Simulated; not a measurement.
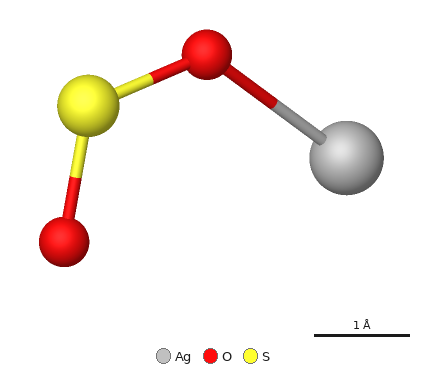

AgSO$_{2}$ (charge +1), before the relaxation. Style: ball-and-stick. Shown at a tilt.

Theory: RKS PBE0-D4/def2-TZVP.

Input file:
```yaml
crystal:
  periodic: [false, false, false]
  atoms:
    - {symbol: Ag, position_ang: [0.215695, -1.890468, -1.052078]}
    - {symbol: O, position_ang: [-0.071607, 0.426795, 1.614275]}
    - {symbol: S, position_ang: [-0.127407, 1.161018, 0.342689]}
    - {symbol: O, position_ang: [-0.016581, 0.302754, -0.904886]}
basis:
  gaussian: {orbitals: def2-TZVP}
total_charge: 1
hamiltonian: {xc: pbe0, dispersion: d4}
relax: {f_tol: 0.005, max_steps: 200}
```

Command:
```bash
dft run in.yaml --threads 4 --pin off --events-out ev --progress --plain --max-ram 9574MiB
```

> Where does the relaxation end?

The largest moves after the best rigid fit, 0.077 Å, are those of Ag1 and O4. By element the largest moves are O 0.077 Å, Ag 0.077 Å, S 0.016 Å. Among the contacts that change: S3–O4 1.518 → 1.459 Å, O2–S3 1.469 → 1.420 Å, Ag1–O4 2.210 → 2.244 Å. Among the angles between lasting bonds that change: Ag1–O4–S3 128.6° → 133.8°. Over 7 geometry steps the energy falls by 4.01 kcal/mol. The largest force component goes from 3.1 to 0.0031 eV/Å. Cost: 13 s on 4 threads of Arm Neoverse V1, on a shared host.

History of the run:

```tsv
step	E − E(0), kcal/mol	largest force component, eV/Å
0	0.00	3.1046
1	-2.74	1.8663
2	-3.94	0.3108
3	-3.98	0.1059
4	-3.99	0.0236
5	-4.00	0.0162
6	-4.00	0.0053
7	-4.01	0.0031
```

The structure at the end:

```xyz
4

Ag    0.2204   -1.9248   -1.1205
O    -0.0783    0.4924    1.6054
S    -0.1258    1.1452    0.3447
O    -0.0162    0.2873   -0.8297
```

After the run, drawn alike:

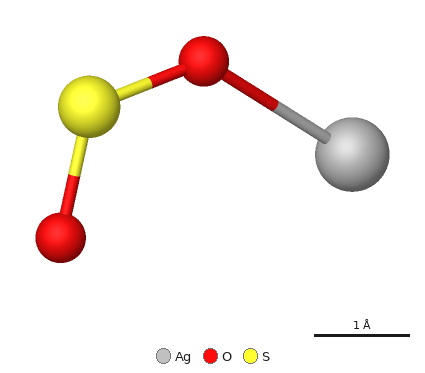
